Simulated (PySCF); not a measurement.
**C₄H₁₁NO₂Si (SMILES CC(=O)O[SiH2]N(C)C): density, localisation and related maps**

```xyz
19

C     3.3583   -0.6763   -0.1309
C     2.3454    0.3933    0.1808
O     2.6151    1.4998    0.5642
O     1.1033   -0.0086   -0.0209
Si   -0.1644    1.0410    0.2260
N    -1.4781    0.1050   -0.3423
C    -2.7800    0.7140   -0.4091
C    -1.5438   -1.3368   -0.2862
H     3.3429   -0.8713   -1.2013
H     3.0914   -1.5957    0.3846
H     4.3495   -0.3491    0.1676
H    -0.1591    1.4034    1.6473
H    -0.0308    2.2016   -0.6465
H    -2.6732    1.7889   -0.5153
H    -3.3318    0.3239   -1.2681
H    -3.3678    0.5135    0.4942
H    -2.1090   -1.6799    0.5878
H    -0.5382   -1.7422   -0.2396
H    -2.0396   -1.7152   -1.1845
```

Geometry: GFN2-xTB.

Theory: PBE0/pcSseg-1, SCF density, gas phase, non-relativistic (PySCF 2.14.0).

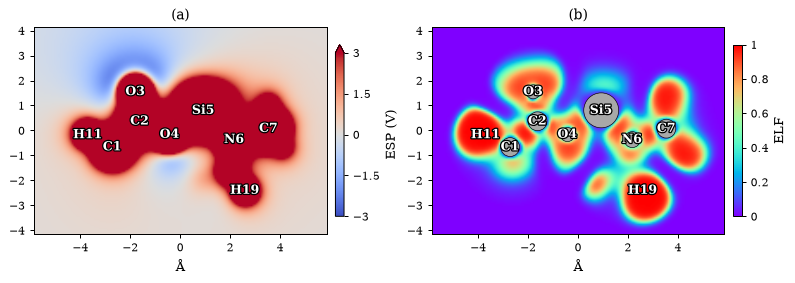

Figure 1. (a) electrostatic potential; (b) ELF on the plane of atoms C2, C1 and H11. Grey discs cover the atomic cores in the ELF map.

> Interpret the plot.

The section cuts through C, O, Si, N and H sites.
C–O (1.20 Å): the ELF peaks at about 0.85 between the atoms: a multiple bond.
C–N (1.44 Å): the ELF peaks at about 0.90 between the atoms, as expected for a covalent bond.
C–C (1.51 Å): the ELF peaks at about 0.95 between the atoms, as expected for a shared electron pair.
Si–O (1.66 Å): the ELF peaks at about 0.90 between the atoms, as expected for a polar covalent bond.
Si–N (1.71 Å): the ELF peaks at about 0.90 between the atoms: a shared but strongly polarised pair.
The ELF also peaks beside O4 and O3, away from the bonds: lone-pair regions.
In this plane, outside the dense part of the molecule, the potential is most negative (−2.1 V) near O3.

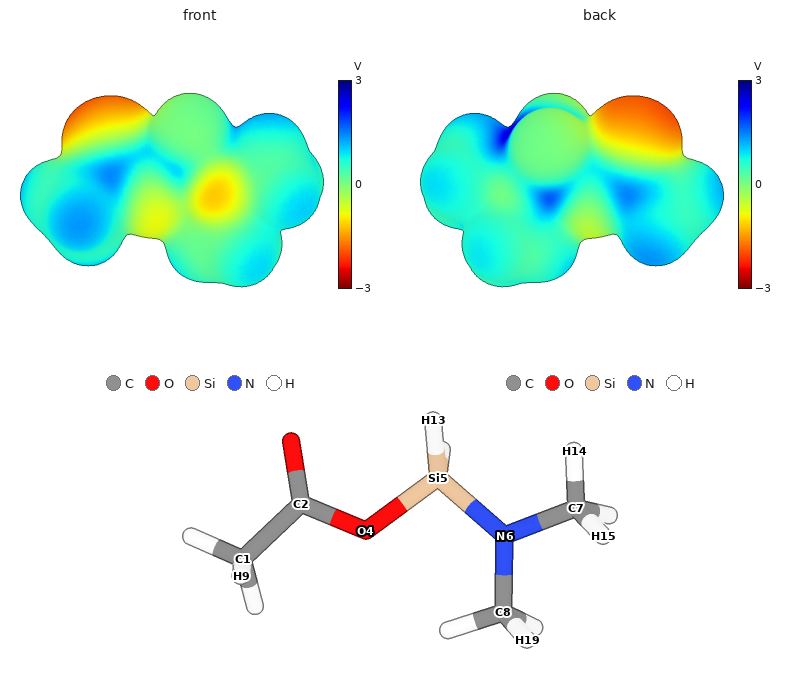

Figure 2. The molecular electrostatic potential painted on the density surface at 0.004 e/bohr³, seen from the front and from behind; red is negative and blue positive. The bare structure is drawn below in the same view.

> Which sites attract a positive test charge, and which a negative one?

A positive charge is drawn to the negative regions and a negative charge to the positive ones. The most negative region (about −1.9 V) lies over O3, the most positive (about +2.2 V) over Si5. O3 is a likely acceptor of a hydrogen bond.

> What dipole moment does the calculation give?

Its dipole moment is 2.71 D.

The PBE0/pcSseg-1 NMR shielding run behind this (19 atoms in its input) needed 31 s on one thread of Arm Neoverse V2, with a peak memory of 0.87 GiB. The host was shared, so the time is rough.
